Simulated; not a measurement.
**Lattice dynamics of CsI (model cell, started as zinc blende)**

Task: relax CsI (model cell, started as zinc blende), then find its harmonic phonons.

Program: an electronic-structure code. Level of theory: DFT PBEsol, scalar-relativistic, plane waves, norm-conserving pseudopotentials. Results are calculated unless marked as measured.

The structure was built from a prototype and need not be the compound's stable phase.

## 1. Starting point

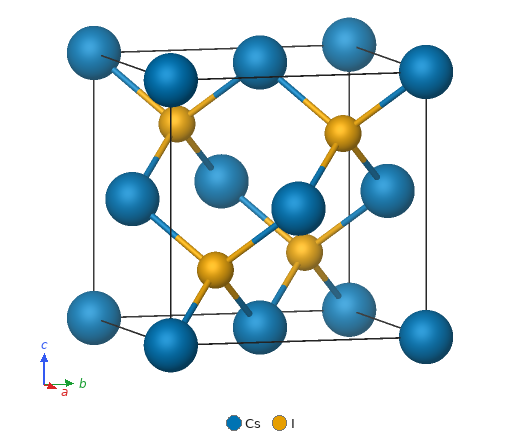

The starting structure, seen slightly off an axis (caesium blue, iodine orange). This picture shows the conventional cell, with its axes. Bonds to atoms that aren't drawn are left out. Some periodic images of atoms are drawn too.

Coordinates:

```cif
data_structure
_symmetry_space_group_name_H-M 'F-43m'
_symmetry_Int_Tables_number 216
_cell_length_a 8.4011
_cell_length_b 8.4011
_cell_length_c 8.4011
_cell_angle_alpha 90.000
_cell_angle_beta 90.000
_cell_angle_gamma 90.000
_cell_volume 592.95
loop_
_atom_site_label
_atom_site_type_symbol
_atom_site_symmetry_multiplicity
_atom_site_Wyckoff_symbol
_atom_site_fract_x
_atom_site_fract_y
_atom_site_fract_z
_atom_site_occupancy
Cs1 Cs 4 a 0.00000 0.00000 0.00000 1
I1 I 4 d 0.25000 0.25000 0.75000 1
```

## 2. Relaxation

The cell and atoms are relaxed, since residual forces and stress would shift the frequencies.

The input, input.yaml:

```yaml
crystal:
  lattice:
    - [0.0, 4.20057, 4.20057]
    - [4.20057, 0.0, 4.20057]
    - [4.20057, 4.20057, 0.0]
  atoms:
    - { symbol: Cs, position: [0.0, 0.0, 0.0] }
    - { symbol: I, position: [0.25, 0.25, 0.25] }
kpoints:
  mp_grid: { grid: [4, 4, 4] }
hamiltonian:
  xc: pbesol
  pseudopotentials: { kind: nc }
scf:
  occupations: { method: gaussian, width: 0.02 }
output:
  forces: true
  stress: true
  eigenvalues: true
  write_density: true
  write_potential: true
  elf: true
  volumetric_format: npy
relax:
  adjacent_minimum: "off"
  f_tol: 0.005
  max_steps: 80
  cell: { stress_tol: 0.05 }
```

Command:

```
> dft run input.yaml --threads 4 --pin off --max-ram 7168MiB --backend cpu --events-out ev --progress --plain --runs-dir out
```

Numbers of over 12 decimals in the logs are rounded to 6 here.

The log of the run:

```text
Engine: dft, x86_64-unknown-linux-gnu
Pseudopotentials: kind: nc
Pseudopotential: Cs, nc, valence charge 9, recommended cutoff 680.284656 eV (normal), Cs.nc.paw (PseudoDojo's, or run here from an input of PseudoDojo's: the run reads no file of this project's for it)
Pseudopotential: I, nc, valence charge 7, recommended cutoff 952.398519 eV (normal), I.nc.paw (PseudoDojo's, or run here from an input of PseudoDojo's: the run reads no file of this project's for it)
Functional definition: PBEsol
  exchange = pbesol_x
  correlation = pbesol_c
Crystal: 2 atoms, lattice volume = 148.236 Å³
Basis set: ecut = 952.398519 eV, 9841 PW (Γ), exchange–correlation on 120×120×120 points (8 copies of the dense FFT grid, shifted against one another)
Bands: 12, of which v1, the nominal top of the filled ones, is band 8 counted from 1 (7 counted from 0)
Symmetry: 24 space group operations
Space group: F-43m (ITA 216), of the structure as read, at distance tolerance 5.3e-5 Å
k-points: 8 of 64 (time reversal used)
Non-local potential: Cs, projectors of the file, l = 0: 2, l = 1: 2, l = 2: 2, l = 3: 2
Non-local potential: I, projectors of the file, l = 0: 2, l = 1: 2, l = 2: 2, l = 3: 2
Initial density: superposition of atomic densities (chi_scale 0.1, normalization cell, long waves kept (reshape's long-wave potential 0.00 eV rms))
Initial wavefunctions: pseudopotential atomic-orbital guess
Functional: x = pbesol(κ = 0.804, μ = 0.123457), c = pbesol(β = 0.046)
SCF iter   1: F=—  HF=-991.556773 eV  |F-HF|=—  |Δ(HF+E_count)|=         —  Δρ=1.45e-2  dr2=8.23e-1  ethr=3.10e-3  ⟨swp⟩=8.8  Hψ=827  notcnv=0
preconditioner: auto → none  [insulator: Δε(μ)=3.174 eV  Ē_g=10.421 eV  σ=0.020 eV  W_gap=1.00  n_scr=14 (ndim 8)  ℏωp=11.4 eV  f_vac=0.018  D(μ)=0.00/eV (n_scr^D=0)  ε∞_Penn≈2.2]
SCF iter   2: F=—  HF=-991.233684 eV  |F-HF|=—  |Δ(HF+E_count)|=   3.23e-1  Δρ=3.48e-3  dr2=6.00e-2  ethr=3.10e-3  ⟨swp⟩=3.0  Hψ=269  notcnv=0
SCF iter   3: F=—  HF=-991.244043 eV  |F-HF|=—  |Δ(HF+E_count)|=   1.04e-2  Δρ=1.61e-3  dr2=6.77e-3  ethr=3.75e-4  ⟨swp⟩=3.2  Hψ=196  notcnv=0
SCF iter   4: F=—  HF=-991.251677 eV  |F-HF|=—  |Δ(HF+E_count)|=   7.63e-3  Δρ=3.32e-4  dr2=3.82e-4  ethr=4.23e-5  ⟨swp⟩=4.1  Hψ=210  notcnv=0
SCF iter   5: F=—  HF=-991.252257 eV  |F-HF|=—  |Δ(HF+E_count)|=   5.80e-4  Δρ=5.47e-5  dr2=4.03e-6  ethr=2.39e-6  ⟨swp⟩=2.9  Hψ=191  notcnv=0
SCF iter   6: F=—  HF=-991.252212 eV  |F-HF|=—  |Δ(HF+E_count)|=   4.52e-5  Δρ=4.56e-6  dr2=3.44e-8  ethr=6.25e-10  ⟨swp⟩=14.8  Hψ=1120  notcnv=0
SCF iter   7: F=-991.252212 eV  HF=-991.252212 eV  |F-HF|=2.68e-9  |Δ(HF+E_count)|=   9.56e-9  Δρ=5.28e-7  dr2=3.67e-10  ethr=2.15e-10  ⟨swp⟩=8.0  Hψ=673  notcnv=0
SCF 1 converged in 7 iterations: F = -991.252212 eV  dr2 = 3.67e-10
relax step   1: F+E_penalty+E_count = -991.25221187 eV  Δ(F+E_penalty+E_count) = +0.000e0 eV  max|allowed force component| = 1.087e-16 eV/Å  Δτ_max = 0.0000 Å  P = +0.384 GPa  Ω = 148.236 Å³  (7 SCF iters, dr2 threshold 1.00e-7 eV, accepted)
Crystal: 2 atoms, lattice volume = 150.872 Å³
Basis set: ecut = 952.398519 eV, 10081 PW (Γ), exchange–correlation on 120×120×120 points (8 copies of the dense FFT grid, shifted against one another)
Initial density: handed on by an earlier stage of this run
Initial wavefunctions: those handed on with the density
iter 1 solved again at ethr=1.30e-6 eV; its pass at ethr=3.10e-3 eV (dr2=2.08e-4 eV) is discarded
SCF iter   1: F=—  HF=-991.257345 eV  |F-HF|=—  |Δ(HF+E_count)|=         —  Δρ=2.02e-4  dr2=2.08e-4  ethr=1.30e-6  ⟨swp⟩=2.9  Hψ=956  notcnv=0
preconditioner: auto → none  [insulator: Δε(μ)=3.881 eV  Ē_g=10.482 eV  σ=0.020 eV  W_gap=1.00  n_scr=14 (ndim 8)  ℏωp=11.3 eV  f_vac=0.284  D(μ)=0.00/eV (n_scr^D=0)  ε∞_Penn≈2.2]
SCF iter   2: F=—  HF=-991.257336 eV  |F-HF|=—  |Δ(HF+E_count)|=   9.58e-6  Δρ=9.70e-5  dr2=2.61e-5  ethr=1.30e-6  ⟨swp⟩=2.0  Hψ=167  notcnv=0
SCF iter   3: F=—  HF=-991.257304 eV  |F-HF|=—  |Δ(HF+E_count)|=   3.20e-5  Δρ=3.33e-5  dr2=2.80e-6  ethr=1.63e-7  ⟨swp⟩=2.0  Hψ=163  notcnv=0
SCF iter   4: F=-991.257309 eV  HF=-991.257309 eV  |F-HF|=1.72e-7  |Δ(HF+E_count)|=   5.31e-6  Δρ=5.15e-6  dr2=6.50e-8  ethr=1.25e-9  ⟨swp⟩=13.0  Hψ=1024  notcnv=0
SCF 2 converged in 4 iterations: F = -991.257309 eV  dr2 = 6.50e-8
relax step   2: F+E_penalty+E_count = -991.25730929 eV  Δ(F+E_penalty+E_count) = -5.097e-3 eV  max|allowed force component| = 4.510e-17 eV/Å  Δτ_max = 0.0000 Å  P = +0.245 GPa  Ω = 150.872 Å³  energy of the carried Pulay correction = -6.024e-5 eV  (4 SCF iters, dr2 threshold 2.00e-7 eV, accepted)
Crystal: 2 atoms, lattice volume = 155.742 Å³
Basis set: ecut = 952.398519 eV, 10417 PW (Γ), exchange–correlation on 120×120×120 points (8 copies of the dense FFT grid, shifted against one another)
iter 1 solved again at ethr=4.47e-6 eV; its pass at ethr=3.10e-3 eV (dr2=7.15e-4 eV) is discarded
SCF iter   1: F=—  HF=-991.261281 eV  |F-HF|=—  |Δ(HF+E_count)|=         —  Δρ=3.64e-4  dr2=7.14e-4  ethr=4.47e-6  ⟨swp⟩=3.1  Hψ=978  notcnv=0
preconditioner: auto → none  [insulator: Δε(μ)=3.863 eV  Ē_g=10.457 eV  σ=0.020 eV  W_gap=1.00  n_scr=14 (ndim 8)  ℏωp=11.1 eV  f_vac=0.294  D(μ)=0.00/eV (n_scr^D=0)  ε∞_Penn≈2.1]
SCF iter   2: F=—  HF=-991.261119 eV  |F-HF|=—  |Δ(HF+E_count)|=   1.62e-4  Δρ=1.73e-4  dr2=8.83e-5  ethr=4.47e-6  ⟨swp⟩=2.1  Hψ=179  notcnv=0
SCF iter   3: F=—  HF=-991.261130 eV  |F-HF|=—  |Δ(HF+E_count)|=   1.17e-5  Δρ=5.97e-5  dr2=9.36e-6  ethr=5.52e-7  ⟨swp⟩=2.0  Hψ=172  notcnv=0
SCF iter   4: F=—  HF=-991.261146 eV  |F-HF|=—  |Δ(HF+E_count)|=   1.60e-5  Δρ=8.45e-6  dr2=1.93e-7  ethr=5.85e-8  ⟨swp⟩=2.1  Hψ=149  notcnv=0
SCF iter   5: F=-991.261147 eV  HF=-991.261147 eV  |F-HF|=3.03e-8  |Δ(HF+E_count)|=   5.72e-7  Δρ=2.33e-6  dr2=8.79e-9  ethr=9.37e-10  ⟨swp⟩=15.0  Hψ=949  notcnv=0
SCF 3 converged in 5 iterations: F = -991.261147 eV  dr2 = 8.79e-9
relax step   3: F+E_penalty+E_count = -991.26114683 eV  Δ(F+E_penalty+E_count) = -3.838e-3 eV  max|allowed force component| = 6.881e-17 eV/Å  Δτ_max = 0.0000 Å  P = +0.021 GPa  Ω = 155.742 Å³  energy of the carried Pulay correction = -1.688e-4 eV  (5 SCF iters, dr2 threshold 1.50e-7 eV, accepted)
Basis set: ecut = 952.398519 eV, 10417 PW (Γ), exchange–correlation on 128×128×128 points (8 copies of the dense FFT grid, shifted against one another)
Initial wavefunctions: pseudopotential atomic-orbital guess (no wavefunctions were taken with the density)
iter 1 solved again at ethr=2.01e-8 eV; its pass at ethr=3.10e-3 eV (dr2=3.22e-6 eV) is discarded
SCF iter   1: F=—  HF=-991.261471 eV  |F-HF|=—  |Δ(HF+E_count)|=         —  Δρ=1.48e-5  dr2=2.65e-8  ethr=2.01e-8  ⟨swp⟩=5.9  Hψ=1293  notcnv=0
preconditioner: auto → none  [insulator: Δε(μ)=3.843 eV  Ē_g=10.454 eV  σ=0.020 eV  W_gap=1.00  n_scr=14 (ndim 8)  ℏωp=11.1 eV  f_vac=0.290  D(μ)=0.00/eV (n_scr^D=0)  ε∞_Penn≈2.1]
SCF iter   2: F=—  HF=-991.261416 eV  |F-HF|=—  |Δ(HF+E_count)|=   5.52e-5  Δρ=7.44e-6  dr2=5.70e-9  ethr=1.66e-10  ⟨swp⟩=2.1  Hψ=157  notcnv=0
SCF iter   3: F=—  HF=-991.261416 eV  |F-HF|=—  |Δ(HF+E_count)|=   2.43e-7  Δρ=6.17e-7  dr2=9.99e-11  ethr=3.56e-11  ⟨swp⟩=2.0  Hψ=153  notcnv=0
SCF iter   4: F=-991.261416 eV  HF=-991.261416 eV  |F-HF|=2.64e-11  |Δ(HF+E_count)|=   2.21e-9  Δρ=5.66e-8  dr2=5.43e-12  ethr=1.00e-12  ⟨swp⟩=11.6  Hψ=728  notcnv=0
SCF 4 converged in 4 iterations: F = -991.261416 eV  dr2 = 5.43e-12
relax step   4: F+E_penalty+E_count = -991.26141631 eV  Δ(F+E_penalty+E_count) = -2.695e-4 eV  max|allowed force component| = 6.534e-17 eV/Å  Δτ_max = 0.0000 Å  P = +0.026 GPa  Ω = 155.742 Å³  stress off target by 2.58e-2 GPa  SCF on the basis re-selected at this cell (its energy is not comparable with the rows above)  (4 SCF iters)
basis re-selected at this cell: Δ(F+E_penalty+E_count) = -2.695e-4 eV, ΔP = +0.005 GPa vs the last step (what re-selecting the basis moved, of the pressure what is left beyond the Pulay correction that the steps carried, after the strain that the cell walked since its last selection, with what the two solves' SCF thresholds leave and, on support functions, any second-order correction that the steps lacked; it is no measure of the basis error at this ecutwfc). The dense FFT grid was sized anew with the basis: this SCF ran on 64×64×64 points, the steps before it on 60×60×60, so part of this shift can come from that change (see relax.cell in the input reference). [rest of the remark cut]
WARN: The input density's exchange-correlation potential varies sharply where the density is thin. Do not read a vacuum level from v_tot or v_xc, or from such a field of the output density. On a cell that repeats whose density bears no net charge and no dipole along the vacuum's axis use v_es (v_loc + v_h of the components); under efield.dipole_correction with no amplitude use v_es + v_field, which holds any external [...]
SCF converged after 4 iterations
Free energy (F): -991.261416 eV
Harris-Foulkes:  -991.261416 eV  (|F-HF|=2.64e-11)
Internal energy: -991.261416 eV  (E = F + TS)
E sigma→0 (E₀):  -991.261416 eV
Fermi energy:    1.352024 eV
--- Per-component energies (eV) ---
  E_band       = -110.854443
  E_kinetic    = 227.066292
  E_local      = -692.886607  (includes V_loc(G=0)·N_el)
  E_nonlocal   = 144.547265
  E_hartree    = 212.097212
  E_xc         = -294.442964
  E_vxc        = -213.775842  (∫ρ·V_xc dr)
  E_ewald      = -587.642615
  E_smearing   = -0.000000  (= −TS)
  E_closure    = -0.000000  (closes the sum)
  Σ components = -991.261416   (vs F -991.261416, Δ=0.00e0)
--- Forces (eV/Å), atoms counted from 1 ---
  atom   1  Cs     0.00000000    -0.00000000    -0.00000000
  atom   2  I      0.00000000     0.00000000     0.00000000
  max |Σ_I F_I| component: 5.44e-17 eV/Å
--- Stress (GPa, compression-positive) ---
        0.025841       0.000000      -0.000000
        0.000000       0.025841       0.000000
       -0.000000       0.000000       0.025841
  P = ⅓ Tr σ = 0.0258 GPa (0.258 kbar)
--- Band table (eV; the first three rows and the last of 8) ---
  k-point 0: bands = [... 4 lower, -7.3559, -0.7439, -0.7439, -0.7439, 3.2733, 5.8261, 5.8261, 6.8918]
  k-point 1: bands = [... 4 lower, -7.3254, -0.8083, -0.7042, -0.7042, 3.9684, 5.6275, 5.6275, 6.4470]
  k-point 2: bands = [... 4 lower, -7.2970, -0.8360, -0.6656, -0.6656, 5.0106, 5.1408, 5.7686, 5.7686]
  k-point 7: bands = [... 4 lower, -7.2254, -0.8602, -0.6997, -0.5694, 4.5760, 5.0146, 6.3963, 6.5850]
--- Relaxed structure (3 steps of the walk, 3 accepted, 1 SCFs on fresh bases) ---
  F+E_penalty+E_count = -991.26141631 eV   max|allowed force component| = 6.534e-17 eV/Å   (the final SCF, on the basis selected at the relaxed cell)
  cell:  # Å, volume = 155.7421 Å³
    - [0, 4.270303, 4.270303]
    - [4.270303, 0, 4.270303]
    - [4.270303, 4.270303, 0]
  atoms:
    - { symbol: Cs, position: [0, 0, 0] }
    - { symbol: I, position: [0.250000, 0.250000, 0.250000] }
```

Wall time 8.3 s (4 threads of Intel Xeon Platinum 8488C (Sapphire Rapids), shared host); peak memory 0.66 GiB; 29 s of CPU time.

Step by step:

| step | energy less that of the first step (eV) | largest force component (eV/Å) | pressure (GPa) | volume (Å³) |
| --- | --- | --- | --- | --- |
| 1 | 0.0000 | 0.0000 | 0.38 | 148.24 |
| 2 | -0.0051 | 0.0000 | 0.24 | 150.87 |
| 3 | -0.0089 | 0.0000 | 0.02 | 155.74 |
| 4* | -0.0092 | 0.0000 | 0.03 | 155.74 |

Relaxation steps marked * repeat the geometry before them on a plane-wave basis chosen anew for their cell, so energy and pressure can jump there.

Forces are held to the 24 operations that the run works with; a distortion that breaks them can't arise in this run.

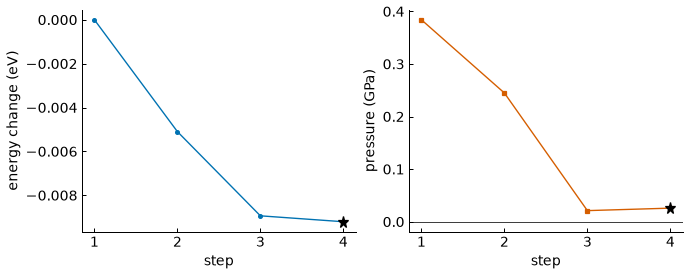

Energy and pressure along the relaxation. Stars mark steps on a basis chosen anew.

```csv
"conventional cell, symmetrised",before,after,change
a (Å),8.401,8.541,+1.7 %
b (Å),8.401,8.541,+1.7 %
c (Å),8.401,8.541,+1.7 %
volume (Å³/atom),74.12,77.87,+5.1 %
```

Final coordinates:

```cif
data_structure
_symmetry_space_group_name_H-M 'P 1'
_symmetry_Int_Tables_number 1
_cell_length_a 6.0391
_cell_length_b 6.0391
_cell_length_c 6.0391
_cell_angle_alpha 60.000
_cell_angle_beta 60.000
_cell_angle_gamma 60.000
_cell_volume 155.74
loop_
_atom_site_label
_atom_site_type_symbol
_atom_site_fract_x
_atom_site_fract_y
_atom_site_fract_z
_atom_site_occupancy
Cs1 Cs 0.00000 0.00000 0.00000 1
I2 I 0.25000 0.25000 0.25000 1
```

Numbers from this step:

| Property | Result |
| --- | --- |
| pressure | 0.02584 GPa |
| gap on the k-mesh | 3.843 eV |
| volume per atom | 77.87 Å³ |
| direct gap on mesh | 4.017 eV |

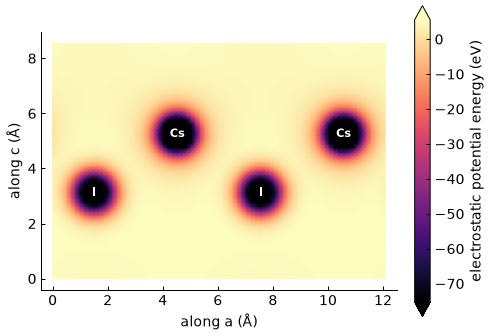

Electrostatic potential energy in the ac plane of a cell with a along [110], b along [-110] and c along [001] of the cube at fractional y = 0.000, with atoms of Cs and I within 0.2 Å of it. With pseudopotentials it is smooth inside the atoms' cores, unlike the true potential. The map starts off the cell's origin, so that atoms lie inside it.

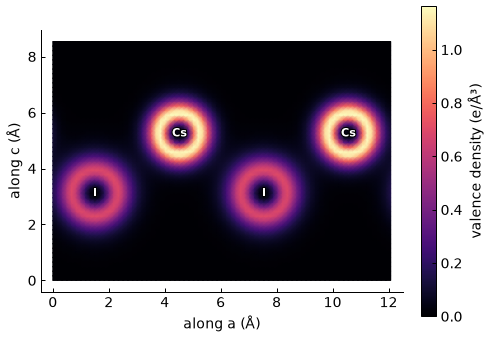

Valence density in the ac plane of a cell with a along [110], b along [-110] and c along [001] of the cube at fractional y = 0.000, with atoms of Cs and I within 0.2 Å of it. It is the smooth field of the valence electrons, not physical close to the nuclei. The map starts off the cell's origin, so that atoms lie inside it.

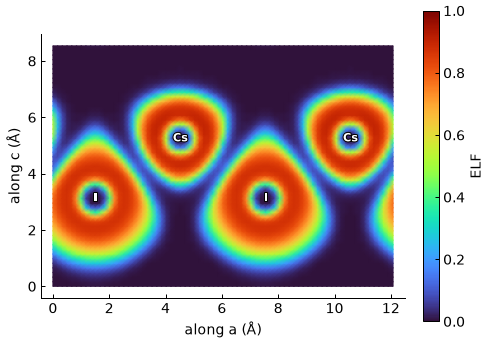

ELF in the ac plane of a cell with a along [110], b along [-110] and c along [001] of the cube at fractional y = 0.000, with atoms of Cs and I within 0.2 Å of it. It is the smooth field of the valence electrons, not physical close to the nuclei. The map starts off the cell's origin, so that atoms lie inside it.

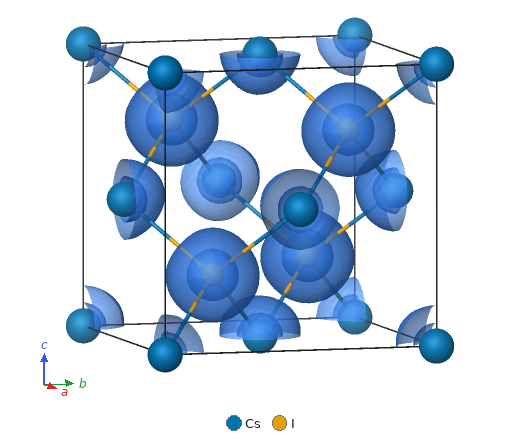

Surface of ELF = 0.82. Bonds to atoms that aren't drawn are left out.

In this step the volume went from 74.12 to 77.87 Å³/atom.

(Part 1 of 3 ends here.)

[Logs are printed without paths, hosts, clocks, repeated set-up lines and the standing remarks that a program may print on its own settings, such as how far it seeks lower states.]

[Hosts, paths, dates, database ids (printed as entryN), source tags and the programs' standing remarks are cut or masked in the printed files.]
